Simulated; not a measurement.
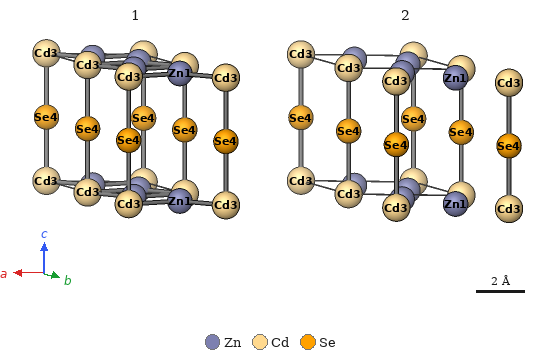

Two geometries of crystalline Zn$_{2}$CdSe (a generated structure, set up in P6/mmm) (coarse preliminary run), drawn at one scale. One is the start of a relaxation, the other its converged end. Style: ball-and-stick. Shown: the cell of the calculation, repeated 1 × 2 × 1 with one cell outlined, from a free direction.

These are results of DFT PBE, scalar-relativistic, plane waves, PAW, not measurements. (plane-wave cutoff 420 eV; k-point mesh 6 × 6 × 4; occupations gaussian; smearing width 0.1 eV; no spin polarisation; cell and atoms relaxed; force threshold 0.04 eV/Å; at most 70 steps)

Q: Which geometry has the lower energy?

A: Structure 2 is the relaxed one. After 7 accepted moves (9 points after the start) the energy has fallen by 566 meV per atom. All forces vanish by symmetry, so only the cell relaxes. The pressure goes from 27.92 to 0.03 GPa. The SCF was repeated twice at an unchanged geometry on a basis and grid sized afresh for the cell, which shifted the energy by 9.1 meV per atom at most. The atoms keep their places relative to the cell (all moves are under 0.005 Å). The drawn cell changes as follows: a = b 4.084 → 4.737 Å (+16.0 %), c 5.385 → 5.330 Å (−1.0 %); the volume changes by +33.2 %. Near-neighbour distances that change, for instance: Cd–Zn 2.358 → 2.735 Å, Zn–Zn 2.358 → 2.735 Å, Cd–Se 2.693 → 2.665 Å. The space group stays P6/mmm (No. 191). Cost: 47 s on 1 thread of Arm Neoverse V1, on a shared host, peak memory 0.41 GiB.

Limits of the set-up: without a dispersion correction the spacing of layers or molecules that only dispersion holds together is unreliable.
